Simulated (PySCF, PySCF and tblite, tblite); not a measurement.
# C₆H₁₃NO: conformers and averaged spectra

Aim: find the conformers of C₆H₁₃NO (`CCCC(=O)N(C)C`), weigh them, and average their properties.

Programs: PySCF 2.14.0 with density-fitted response routines of our own, and tblite 0.8.0. All values are computed, except where a source is named. Atoms count from 0 throughout.

### Step 1. The starting structure

21 atoms, charge 0, multiplicity 1; geometry from: MMFF94s geometry.

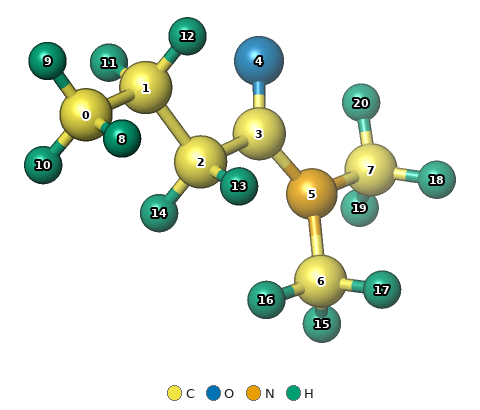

The starting geometry (carbon yellow, oxygen blue, nitrogen amber, hydrogen teal), atoms numbered.

### Step 2. GFN2-xTB relaxation, conformer 1

What the job is given:

```
{"job": {"xc": "GFN2-xTB", "basis": "xTB", "kind": "relax"}, "charge": 0, "multiplicity": 1}
C      3.293700    -0.280900     0.196200
C      2.029700     0.502500     0.523000
C      0.782200    -0.192300    -0.019400
C     -0.470600     0.597600     0.327500
O     -0.423100     1.631600     0.966500
N     -1.653700     0.088400    -0.102100
C     -1.844500    -1.093900    -0.902700
C     -2.870900     0.824200     0.160700
H      3.415300    -0.383800    -0.880800
H      4.168800     0.228900     0.591600
H      3.252400    -1.277500     0.632500
H      1.928900     0.615900     1.603300
H      2.090200     1.505000     0.097000
H      0.858700    -0.289300    -1.105400
H      0.708900    -1.192900     0.415100
H     -2.689700    -1.688900    -0.471300
H     -0.928900    -1.719600    -0.910200
H     -2.111200    -0.811300    -1.955800
H     -3.350200     1.115000    -0.777700
H     -3.566700     0.212000     0.739800
H     -2.612000     1.715200     0.728400
```

On the command line:

```
$ OMP_NUM_THREADS=1 python ens_run.py task.json out
```

This one command runs the whole study; its stages follow in the order run.

Log:

```text
step      E/eV     max force
  0    -720.57650    0.816
  1    -720.59943    0.452
  2    -720.60840    0.245
  3    -720.60934    0.140
  4    -720.60987    0.129
  5    -720.60999    0.060
  6    -720.61003    0.034
  7    -720.61011    0.015
  8    -720.61014    0.015
  9    -720.61016    0.010
 10    -720.61018    0.013
 11    -720.61020    0.014
 12    -720.61022    0.013
 13    -720.61023    0.011
 14    -720.61025    0.011
 15    -720.61028    0.016
 16    -720.61030    0.013
 17    -720.61031    0.011
 18    -720.61032    0.010
 19    -720.61034    0.008
 20    -720.61035    0.009
 21    -720.61035    0.007
 22    -720.61036    0.008
 23    -720.61037    0.010
 24    -720.61039    0.012
 25    -720.61042    0.014
 26    -720.61046    0.017
 27    -720.61052    0.016
 28    -720.61060    0.021
 29    -720.61066    0.021
 30    -720.61072    0.017
 31    -720.61078    0.017
 32    -720.61088    0.026
 33    -720.61104    0.040
 34    -720.61129    0.048
 35    -720.61158    0.039
 36    -720.61180    0.059
 37    -720.61175    0.063
 38    -720.61209    0.027
 39    -720.61218    0.025
 40    -720.61236    0.027
 41    -720.61245    0.021
 42    -720.61255    0.042
 43    -720.61267    0.036
 44    -720.61280    0.032
 45    -720.61296    0.078
 46    -720.61327    0.038
 47    -720.61344    0.031
 48    -720.61365    0.084
 49    -720.61395    0.027
 50    -720.61421    0.028
 51    -720.61544    0.040
 52    -720.61589    0.047
 53    -720.61612    0.063
 54    -720.61638    0.034
 55    -720.61660    0.027
 56    -720.61681    0.022
 57    -720.61692    0.023
 58    -720.61704    0.027
 59    -720.61717    0.030
 60    -720.61734    0.027
 61    -720.61750    0.024
 62    -720.61762    0.027
 63    -720.61772    0.027
 64    -720.61784    0.020
 65    -720.61794    0.020
 66    -720.61801    0.016
 67    -720.61805    0.017
 68    -720.61809    0.013
 69    -720.61814    0.010
 70    -720.61818    0.014
 71    -720.61821    0.014
 72    -720.61824    0.015
 73    -720.61828    0.017
 74    -720.61832    0.016
 75    -720.61835    0.011
 76    -720.61837    0.010
 77    -720.61839    0.009
 78    -720.61841    0.008
 79    -720.61843    0.009
 80    -720.61844    0.011
 81    -720.61847    0.013
 82    -720.61849    0.013
 83    -720.61852    0.009
 84    -720.61854    0.010
 85    -720.61856    0.009
 86    -720.61858    0.010
 87    -720.61861    0.010
 88    -720.61863    0.008
 89    -720.61864    0.008
 90    -720.61865    0.006
 91    -720.61866    0.006
 92    -720.61867    0.011
 93    -720.61869    0.013
 94    -720.61871    0.011
 95    -720.61873    0.011
 96    -720.61874    0.009
 97    -720.61876    0.010
 98    -720.61878    0.014
 99    -720.61881    0.017
100    -720.61885    0.014
101    -720.61888    0.012
102    -720.61892    0.012
103    -720.61895    0.018
104    -720.61898    0.016
105    -720.61899    0.013
106    -720.61900    0.007
107    -720.61901    0.007
108    -720.61902    0.008
109    -720.61903    0.010
110    -720.61905    0.010
111    -720.61906    0.010
112    -720.61907    0.007
113    -720.61908    0.006
114    -720.61909    0.007
115    -720.61909    0.005
116    -720.61910    0.005
117    -720.61910    0.004
118    -720.61911    0.005
119    -720.61911    0.004
120    -720.61911    0.003
```

Wall time 2.2 s (1 thread of Intel Xeon at 2.50GHz, shared host).

Gain 0.043 eV; displacement 0.23 Å root mean square.

GFN2-xTB relaxation, conformer 2:

What the job is given:

```
{"job": {"xc": "GFN2-xTB", "basis": "xTB", "kind": "relax"}, "charge": 0, "multiplicity": 1}
C      2.888000    -0.516200    -0.273400
C      2.175100     0.685800     0.351800
C      0.733700     0.382200     0.729200
C     -0.216300     0.349700    -0.481400
O      0.180600     0.622400    -1.596500
N     -1.540600    -0.020700    -0.225900
C     -2.091400    -0.324400     1.082300
C     -2.452400    -0.122900    -1.338200
H      3.929500    -0.270500    -0.484900
H      2.863000    -1.377500     0.405400
H      2.401500    -0.808400    -1.214900
H      2.718300     0.947600     1.277600
H      2.238000     1.544600    -0.302500
H      0.673500    -0.566600     1.263000
H      0.366100     1.192700     1.390500
H     -1.407300    -0.113600     1.916900
H     -2.352200    -1.386400     1.113400
H     -2.998100     0.264800     1.233400
H     -2.862100    -1.141500    -1.362500
H     -3.271500     0.584900    -1.186000
H     -1.984400     0.090800    -2.297800
```

Log:

```text
step      E/eV     max force
  0    -720.47879    2.058
  1    -720.54122    0.489
  2    -720.55332    0.350
  3    -720.56529    0.269
  4    -720.57102    0.218
  5    -720.57658    0.162
  6    -720.57968    0.166
  7    -720.58216    0.105
  8    -720.58316    0.064
  9    -720.58386    0.064
 10    -720.58469    0.084
 11    -720.58579    0.094
 12    -720.58693    0.085
 13    -720.58791    0.065
 14    -720.58871    0.069
 15    -720.58939    0.057
 16    -720.58993    0.054
 17    -720.59036    0.047
 18    -720.59078    0.054
 19    -720.59124    0.057
 20    -720.59174    0.050
 21    -720.59219    0.050
 22    -720.59256    0.050
 23    -720.59284    0.040
 24    -720.59304    0.030
 25    -720.59304    0.030
 26    -720.59311    0.021
 27    -720.59320    0.020
 28    -720.59324    0.030
 29    -720.59330    0.026
 30    -720.59337    0.019
 31    -720.59343    0.020
 32    -720.59350    0.020
 33    -720.59358    0.023
 34    -720.59366    0.020
 35    -720.59374    0.021
 36    -720.59383    0.020
 37    -720.59391    0.018
 38    -720.59398    0.014
 39    -720.59403    0.018
 40    -720.59408    0.015
 41    -720.59412    0.013
 42    -720.59416    0.017
 43    -720.59422    0.022
 44    -720.59428    0.022
 45    -720.59434    0.019
 46    -720.59441    0.023
 47    -720.59447    0.023
 48    -720.59454    0.020
 49    -720.59462    0.024
 50    -720.59471    0.019
 51    -720.59477    0.015
 52    -720.59481    0.016
 53    -720.59485    0.016
 54    -720.59489    0.017
 55    -720.59494    0.019
 56    -720.59499    0.018
 57    -720.59504    0.017
 58    -720.59510    0.016
 59    -720.59515    0.020
 60    -720.59521    0.024
 61    -720.59527    0.020
 62    -720.59532    0.016
 63    -720.59537    0.015
 64    -720.59541    0.022
 65    -720.59548    0.023
 66    -720.59555    0.026
 67    -720.59564    0.025
 68    -720.59574    0.026
 69    -720.59585    0.032
 70    -720.59598    0.030
 71    -720.59612    0.030
 72    -720.59626    0.034
 73    -720.59645    0.045
 74    -720.59671    0.051
 75    -720.59709    0.059
 76    -720.59752    0.061
 77    -720.59635    0.145
 78    -720.59819    0.052
 79    -720.59843    0.032
 80    -720.59887    0.038
 81    -720.59917    0.041
 82    -720.59954    0.054
 83    -720.59989    0.051
 84    -720.59992    0.077
 85    -720.60039    0.037
 86    -720.60059    0.037
 87    -720.60104    0.046
 88    -720.60129    0.045
 89    -720.60184    0.043
 90    -720.60219    0.032
 91    -720.60248    0.040
 92    -720.60263    0.041
 93    -720.60283    0.036
 94    -720.60304    0.033
 95    -720.60319    0.035
 96    -720.60338    0.032
 97    -720.60360    0.049
 98    -720.60386    0.055
 99    -720.60417    0.055
100    -720.60459    0.060
101    -720.60502    0.052
102    -720.60532    0.037
103    -720.60555    0.038
104    -720.60580    0.028
105    -720.60604    0.027
106    -720.60619    0.028
107    -720.60637    0.021
108    -720.60646    0.014
109    -720.60651    0.015
110    -720.60655    0.016
111    -720.60658    0.014
112    -720.60661    0.011
113    -720.60663    0.012
114    -720.60665    0.010
115    -720.60668    0.010
116    -720.60670    0.010
117    -720.60674    0.014
118    -720.60678    0.016
119    -720.60682    0.017
120    -720.60686    0.014
121    -720.60691    0.013
122    -720.60695    0.017
123    -720.60698    0.016
124    -720.60700    0.012
125    -720.60702    0.010
126    -720.60703    0.007
127    -720.60704    0.009
128    -720.60705    0.007
129    -720.60706    0.007
130    -720.60707    0.008
131    -720.60709    0.011
132    -720.60711    0.012
133    -720.60713    0.011
134    -720.60716    0.011
135    -720.60719    0.012
136    -720.60722    0.016
137    -720.60726    0.017
138    -720.60730    0.012
139    -720.60735    0.015
140    -720.60739    0.011
141    -720.60742    0.012
142    -720.60743    0.010
143    -720.60745    0.009
144    -720.60746    0.009
145    -720.60747    0.008
146    -720.60748    0.007
147    -720.60749    0.006
148    -720.60750    0.007
149    -720.60751    0.006
150    -720.60751    0.005
151    -720.60752    0.005
152    -720.60752    0.006
153    -720.60753    0.005
154    -720.60753    0.004
```

It took 3 s on 1 thread of Intel Xeon at 2.50GHz, shared host.

Relaxing gained 0.129 eV and moved the atoms by 0.27 Å on average (rms).

### Step 3. GFN2-xTB relaxation, conformer 3

What the job is given:

```
{"job": {"xc": "GFN2-xTB", "basis": "xTB", "kind": "relax"}, "charge": 0, "multiplicity": 1}
C      3.055100     0.309900     0.150800
C      1.688100    -0.366200     0.244300
C      0.668500     0.531500     0.919900
C     -0.689200    -0.148000     1.005000
O     -0.997900    -0.719900     2.074400
N     -1.528400    -0.146000    -0.097400
C     -2.818000    -0.798100    -0.002700
C     -1.235400     0.503500    -1.365200
H      3.429800     0.581800     1.143300
H      3.770400    -0.357400    -0.313200
H      2.978100     1.220500    -0.455600
H      1.359600    -0.673000    -0.745300
H      1.792200    -1.294600     0.843700
H      0.985200     0.774600     1.935400
H      0.560100     1.504900     0.404900
H     -2.985500    -1.267400     0.987300
H     -2.878900    -1.569400    -0.769200
H     -3.603500    -0.061600    -0.166700
H     -1.971900     1.302800    -1.515800
H     -0.235700     0.925400    -1.422400
H     -1.351700    -0.236100    -2.163000
```

Log:

```text
step      E/eV     max force
  0    -720.44877    2.368
  1    -720.52385    2.083
  2    -720.55745    0.486
  3    -720.56882    0.325
  4    -720.58046    0.246
  5    -720.58461    0.185
  6    -720.58836    0.136
  7    -720.59064    0.099
  8    -720.59178    0.064
  9    -720.59214    0.036
 10    -720.59214    0.036
 11    -720.59226    0.030
 12    -720.59256    0.063
 13    -720.59266    0.052
 14    -720.59284    0.062
 15    -720.59308    0.039
 16    -720.59318    0.023
 17    -720.59331    0.029
 18    -720.59338    0.029
 19    -720.59344    0.017
 20    -720.59348    0.014
 21    -720.59352    0.014
 22    -720.59354    0.011
 23    -720.59355    0.009
 24    -720.59357    0.008
 25    -720.59357    0.008
 26    -720.59358    0.008
 27    -720.59359    0.008
 28    -720.59360    0.007
 29    -720.59361    0.007
 30    -720.59361    0.007
 31    -720.59362    0.006
 32    -720.59362    0.006
 33    -720.59363    0.008
 34    -720.59364    0.008
 35    -720.59365    0.008
 36    -720.59366    0.008
 37    -720.59367    0.010
 38    -720.59368    0.013
 39    -720.59370    0.012
 40    -720.59372    0.009
 41    -720.59373    0.010
 42    -720.59375    0.009
 43    -720.59376    0.006
 44    -720.59376    0.005
 45    -720.59377    0.005
 46    -720.59377    0.005
 47    -720.59378    0.005
 48    -720.59378    0.005
 49    -720.59378    0.006
 50    -720.59379    0.006
 51    -720.59380    0.007
 52    -720.59381    0.007
 53    -720.59382    0.009
 54    -720.59383    0.008
 55    -720.59384    0.008
 56    -720.59386    0.007
 57    -720.59387    0.007
 58    -720.59388    0.006
 59    -720.59388    0.006
 60    -720.59389    0.006
 61    -720.59390    0.006
 62    -720.59391    0.007
 63    -720.59392    0.009
 64    -720.59394    0.009
 65    -720.59396    0.012
 66    -720.59399    0.015
 67    -720.59403    0.012
 68    -720.59405    0.013
 69    -720.59408    0.011
 70    -720.59410    0.012
 71    -720.59412    0.010
 72    -720.59414    0.009
 73    -720.59415    0.009
 74    -720.59417    0.010
 75    -720.59418    0.010
 76    -720.59420    0.006
 77    -720.59420    0.006
 78    -720.59421    0.006
 79    -720.59421    0.006
 80    -720.59422    0.005
 81    -720.59422    0.005
 82    -720.59423    0.006
 83    -720.59424    0.009
 84    -720.59426    0.016
 85    -720.59429    0.017
 86    -720.59432    0.013
 87    -720.59435    0.014
 88    -720.59437    0.015
 89    -720.59441    0.017
 90    -720.59445    0.015
 91    -720.59447    0.017
 92    -720.59449    0.012
 93    -720.59451    0.011
 94    -720.59457    0.013
 95    -720.59462    0.015
 96    -720.59469    0.014
 97    -720.59474    0.015
 98    -720.59477    0.014
 99    -720.59481    0.012
100    -720.59485    0.011
101    -720.59485    0.024
102    -720.59489    0.010
103    -720.59490    0.008
104    -720.59492    0.005
105    -720.59493    0.007
106    -720.59494    0.006
107    -720.59495    0.005
108    -720.59495    0.004
109    -720.59496    0.004
110    -720.59496    0.005
111    -720.59497    0.005
112    -720.59497    0.005
113    -720.59498    0.004
114    -720.59498    0.005
115    -720.59498    0.005
116    -720.59499    0.004
```

It took 2 s on 1 thread of Intel Xeon at 2.50GHz, shared host.

Gain 0.146 eV; displacement 0.11 Å root mean square.

**GFN2-xTB relaxation, conformer 4**

What the job is given:

```
{"job": {"xc": "GFN2-xTB", "basis": "xTB", "kind": "relax"}, "charge": 0, "multiplicity": 1}
C     -2.672800    -0.219600     0.197100
C     -1.657700     0.881000    -0.066500
C     -0.697700     0.530800    -1.202800
C      0.243500    -0.591600    -0.871300
O     -0.000100    -1.733200    -1.280000
N      1.345200    -0.327300    -0.072900
C      1.734400     0.984400     0.437000
C      2.251500    -1.415100     0.282400
H     -2.197700    -1.151400     0.516400
H     -3.374900     0.091300     0.994500
H     -3.273100    -0.421900    -0.703900
H     -2.187500     1.800200    -0.301500
H     -1.102900     1.061700     0.879200
H     -1.280400     0.235000    -2.092700
H     -0.137700     1.422900    -1.513800
H      1.775200     0.930300     1.545100
H      1.045400     1.779300     0.163500
H      2.724500     1.224100     0.051700
H      2.312000    -1.482200     1.374200
H      1.909200    -2.381300    -0.103100
H      3.232700    -1.200100    -0.130100
```

Log:

```text
step      E/eV     max force
  0    -720.46680    1.471
  1    -720.52590    1.370
  2    -720.54693    0.494
  3    -720.55948    0.329
  4    -720.56941    0.234
  5    -720.57321    0.190
  6    -720.57760    0.127
  7    -720.58004    0.082
  8    -720.58125    0.062
  9    -720.58177    0.042
 10    -720.58225    0.046
 11    -720.58282    0.056
 12    -720.58345    0.063
 13    -720.58404    0.053
 14    -720.58455    0.055
 15    -720.58500    0.042
 16    -720.58538    0.048
 17    -720.58566    0.041
 18    -720.58588    0.043
 19    -720.58609    0.038
 20    -720.58609    0.038
 21    -720.58619    0.031
 22    -720.58638    0.032
 23    -720.58645    0.036
 24    -720.58657    0.046
 25    -720.58671    0.033
 26    -720.58681    0.032
 27    -720.58694    0.029
 28    -720.58704    0.024
 29    -720.58714    0.023
 30    -720.58723    0.026
 31    -720.58734    0.028
 32    -720.58747    0.026
 33    -720.58762    0.034
 34    -720.58780    0.035
 35    -720.58797    0.035
 36    -720.58811    0.035
 37    -720.58824    0.032
 38    -720.58837    0.028
 39    -720.58850    0.027
 40    -720.58861    0.027
 41    -720.58868    0.016
 42    -720.58871    0.012
 43    -720.58874    0.011
 44    -720.58876    0.014
 45    -720.58879    0.015
 46    -720.58883    0.014
 47    -720.58888    0.019
 48    -720.58893    0.020
 49    -720.58899    0.016
 50    -720.58905    0.016
 51    -720.58909    0.013
 52    -720.58911    0.010
 53    -720.58913    0.010
 54    -720.58916    0.012
 55    -720.58918    0.010
 56    -720.58920    0.009
 57    -720.58922    0.008
 58    -720.58923    0.010
 59    -720.58925    0.011
 60    -720.58927    0.011
 61    -720.58929    0.012
 62    -720.58932    0.012
 63    -720.58935    0.012
 64    -720.58938    0.011
 65    -720.58941    0.011
 66    -720.58944    0.011
 67    -720.58946    0.010
 68    -720.58948    0.008
 69    -720.58949    0.008
 70    -720.58951    0.009
 71    -720.58953    0.010
 72    -720.58956    0.014
 73    -720.58959    0.015
 74    -720.58963    0.016
 75    -720.58967    0.014
 76    -720.58971    0.016
 77    -720.58975    0.013
 78    -720.58978    0.011
 79    -720.58980    0.010
 80    -720.58981    0.009
 81    -720.58982    0.007
 82    -720.58982    0.006
 83    -720.58983    0.006
 84    -720.58984    0.006
 85    -720.58984    0.007
 86    -720.58985    0.009
 87    -720.58986    0.008
 88    -720.58988    0.013
 89    -720.58989    0.009
 90    -720.58990    0.011
 91    -720.58992    0.012
 92    -720.58994    0.012
 93    -720.58996    0.013
 94    -720.58999    0.013
 95    -720.59002    0.013
 96    -720.59004    0.011
 97    -720.59006    0.009
 98    -720.59009    0.011
 99    -720.59011    0.013
100    -720.59015    0.016
101    -720.59018    0.015
102    -720.59022    0.015
103    -720.59028    0.019
104    -720.59035    0.021
105    -720.59043    0.019
106    -720.59049    0.019
107    -720.59052    0.025
108    -720.59057    0.021
109    -720.59061    0.013
110    -720.59069    0.008
111    -720.59072    0.009
112    -720.59075    0.009
113    -720.59076    0.008
114    -720.59078    0.007
115    -720.59079    0.006
116    -720.59080    0.006
117    -720.59081    0.006
118    -720.59081    0.007
119    -720.59082    0.008
120    -720.59083    0.007
121    -720.59084    0.007
122    -720.59085    0.007
123    -720.59086    0.009
124    -720.59087    0.009
125    -720.59088    0.007
126    -720.59089    0.005
127    -720.59089    0.005
128    -720.59090    0.005
129    -720.59090    0.004
130    -720.59091    0.005
131    -720.59091    0.008
132    -720.59092    0.013
133    -720.59094    0.013
134    -720.59095    0.009
135    -720.59096    0.008
136    -720.59097    0.008
137    -720.59098    0.012
138    -720.59099    0.012
139    -720.59100    0.005
140    -720.59101    0.005
141    -720.59101    0.005
142    -720.59101    0.005
143    -720.59101    0.003
```

Run time: 2.7 s. Hardware: 1 thread of Intel Xeon at 2.50GHz, shared host.

The energy fell by 0.124 eV, and the atoms moved 0.13 Å (root mean square).

(Part 1 of 3 ends here.)
